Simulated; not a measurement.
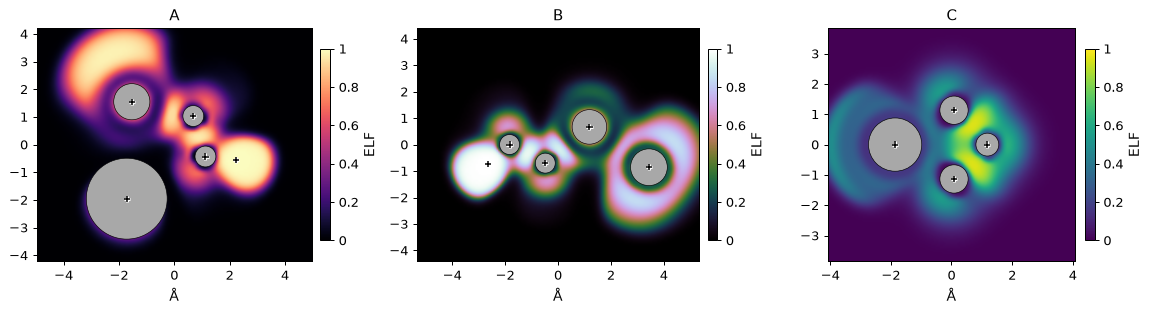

The electron localisation function of 3 systems, each on a plane through atoms (crosses mark nuclei in the plane; grey discs cover the cores).

The calculation used isolated molecule in a Gaussian basis; Kohn-Sham density functional theory, functional PBE0.

System 1: C3H9ISn, the plane of atoms C2, Sn5 and I4. Geometry: PBE0-D3(BJ)/def2-SVP; core potentials replace the inner electrons of I and Sn.

```yaml
atoms:
  - { symbol: C, position_ang: [-0.1256, 0.3468, -2.1542] }
  - { symbol: C, position_ang: [-1.3950, -0.2161, -1.5299] }
  - { symbol: C, position_ang: [-0.4012, 0.3885, 1.8653] }
  - { symbol: I, position_ang: [-4.1554, -0.5077, 1.2383] }
  - { symbol: Sn, position_ang: [-1.8922, 0.7085, 0.3554] }
  - { symbol: H, position_ang: [0.1022, -0.1483, -3.1126] }
  - { symbol: H, position_ang: [0.7534, 0.2063, -1.5046] }
  - { symbol: H, position_ang: [-0.2100, 1.4254, -2.3630] }
  - { symbol: H, position_ang: [-1.3078, -1.2960, -1.3321] }
  - { symbol: H, position_ang: [-2.2668, -0.0835, -2.1888] }
  - { symbol: H, position_ang: [-2.2843, 2.3732, 0.1832] }
  - { symbol: H, position_ang: [0.5506, 0.8438, 1.5546] }
  - { symbol: H, position_ang: [-0.7278, 0.8419, 2.8109] }
  - { symbol: H, position_ang: [-0.2580, -0.6905, 2.0135] }
```

System 2: C2H8KNSn, the plane of atoms K3, C1 and H7. Geometry: B3LYP-D3(BJ)/def2-SVP; core potentials replace the inner electrons of Sn.

```xyz
13

C    -2.9118   -1.0945    1.8185
C    -2.2550   -1.6048    0.5367
K    -0.3467   -0.6724    3.7300
N     0.2673    0.2484    1.3810
Sn    0.0179   -1.7962    0.4240
H    -2.5454   -0.0866    2.0951
H    -4.0125   -0.9997    1.7468
H    -2.7243   -1.7820    2.6667
H    -2.5342   -0.9496   -0.3085
H    -2.6517   -2.6043    0.2864
H     0.0726   -2.5596    2.1412
H    -0.3779    0.8594    0.8676
H     1.1880    0.5831    1.0812
```

System 3: CH6B2Zn, the plane of atoms B2, Zn4 and B3. Geometry: PBE-D3(BJ)/def2-SVP.

```xyz
10

C     0.3552    2.1140    1.3476
B    -0.6681    1.3622    2.2868
B     0.0789    1.1087    0.1613
Zn   -1.4436   -0.3147    1.0053
H     0.0287    3.1427    1.1103
H    -1.8296    1.7464    2.3664
H    -0.2743    0.4977    3.0618
H     1.3933    2.0474    1.7205
H     0.8022    0.1323   -0.0015
H    -0.7531    1.3810   -0.6971
```

Which map belongs to which system?

Answer. Panel A is system 2, C2H8KNSn: the plane holds C, K, Sn and H. C–C (1.53 Å): the ELF peaks at about 0.95 between the atoms, as expected for a covalent bond. Panel B is system 1, C3H9ISn: the plane holds C, I, Sn and H. C–C (1.52 Å): the ELF peaks at about 0.95 between the atoms (a shared electron pair). Panel C is system 3, CH6B2Zn: the plane holds C, B and Zn. C–B (1.58 Å): the ELF peaks at about 0.95 between the atoms; localised, covalent bonding.

Run times: 3 timed runs behind this (inputs of 10 to 14 atoms) took 8.4 to 13 s of wall time each, on 2 threads of Arm Neoverse V1 or Arm Neoverse V2. Launch command: `dft run input.yaml --threads 2 --pin off --max-ram 4350MiB --events-out events.jsonl --progress --plain --runs-dir runs`. The hosts were shared with other jobs. The program was a development build.
